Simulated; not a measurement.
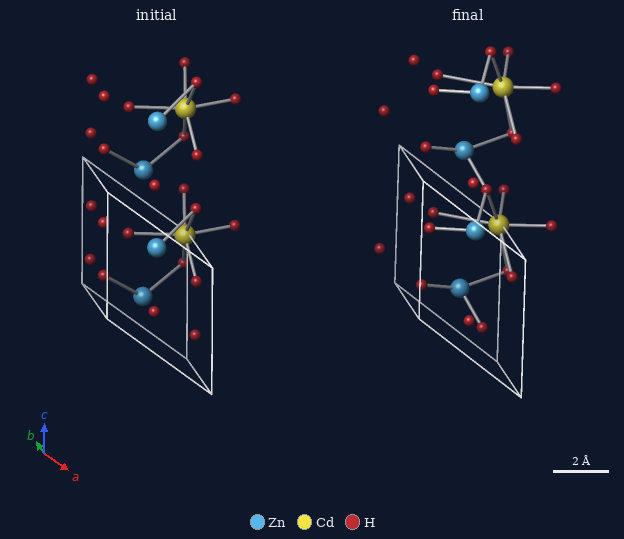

The structure of crystalline Zn₂CdH₆ (a generated structure, set up in P1) (coarse preliminary run) before (left) and after (right) a relaxation, at one scale.

A ball-and-stick model of the cell of the calculation, reduced to other axes, repeated 1 × 1 × 2 with one cell outlined, seen slightly off an axis. Lengths and directions refer to the drawn axes.

Computed with an electronic-structure code, DFT PBE, scalar-relativistic, plane waves, PAW. (plane-wave cutoff 420 eV; k-point mesh 6 × 6 × 6; occupations gaussian; smearing width 0.2 eV; no spin polarisation; cell and atoms relaxed; force threshold 0.025 eV/Å; at most 60 steps)

Q: What changed between the two?

A: The run was cut off at its time limit before the relaxation converged, so the last structure is only a point on the way. The energy falls by 382 meV per atom in 6 geometry steps. Largest force component: 0.61 eV/Å at the start, 1.2 eV/Å at the end. Pressure: 0.58 GPa at the start and 0.78 GPa at the end. An H atom moves most relative to the cell: 0.94 Å roughly along [−3 0 −1]. Largest moves by element: H 0.94 Å, Zn 0.39 Å, Cd 0.08 Å. The volume changes by +12.4 %, with a 4.804 → 4.801 Å (−0.1 %), b 4.821 → 4.983 Å (+3.3 %), c 4.842 → 5.280 Å (+9.0 %), α 91.7° → 92.2°, β 119.3° → 119.7°, γ 118.4° → 117.9°. Some distances before and after: H–Zn 2.454 → 1.685 Å, H–Zn 2.529 → 1.903 Å, H–Zn 2.277 → 1.697 Å, H–Zn 2.225 → 1.698 Å. New bonds form: H–Zn (2.23 → 1.70 Å), H–Zn (2.27 → 1.88 Å), H–Zn (2.45 → 1.69 Å), H–Zn (2.53 → 1.90 Å). Bond angles that change, for instance: H–Cd–H 93.3° → 73.8°, H–Cd–H 84.9° → 65.7°, H–Cd–H 167.1° → 148.4°. The space group stays P1 (No. 1).

Cost: the PBE cell relaxation behind this (9 atoms in its input) was stopped at its time limit after 9.9 min of wall time on one thread of Arm Neoverse N1, with a peak memory of 0.52 GiB. The command was `dft run input.yaml --threads 1 --pin off --max-ram 2048MiB --backend cpu --events-out ev --progress --plain --runs-dir out`. The host was shared, so the time is rough. The program was a development build.
